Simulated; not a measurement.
# Electron bands of 1T-SnF₂ monolayer

1T-SnF₂ monolayer, a = 3.758 Å in the plane. The bands below were calculated with the RPBE functional (a plane-wave cutoff of 420 eV and 18 × 18 × 1 k-points). Zero is the top of the valence band.

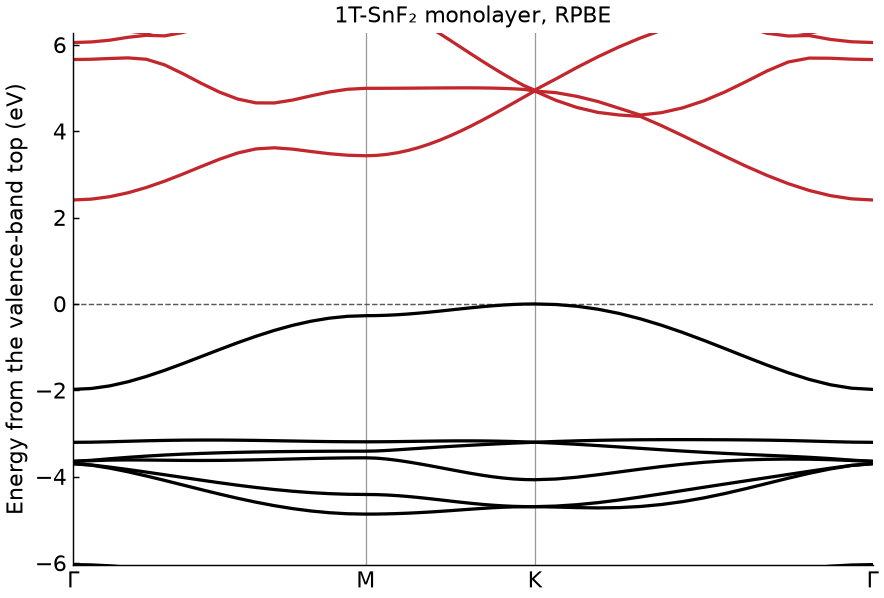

**Where on the path does the valence band peak?** At K.

**Where is the bottom of the conduction band?** At Γ.

**Is the gap on this path direct, and how large is it?** Indirect, 2.41 eV; the smallest vertical gap is 3.70 eV.

RPBE as a rule gives too small a gap, so the measured one is probably larger. Spin–orbit coupling is left out.

Cost of the run (SCF, bands and DOS, RPBE-D3(BJ), SnF2, 3 atoms, k-mesh 18×18×1, cutoff 420 eV): 57 s of wall time on 2 threads of Arm Neoverse N1, shared host.
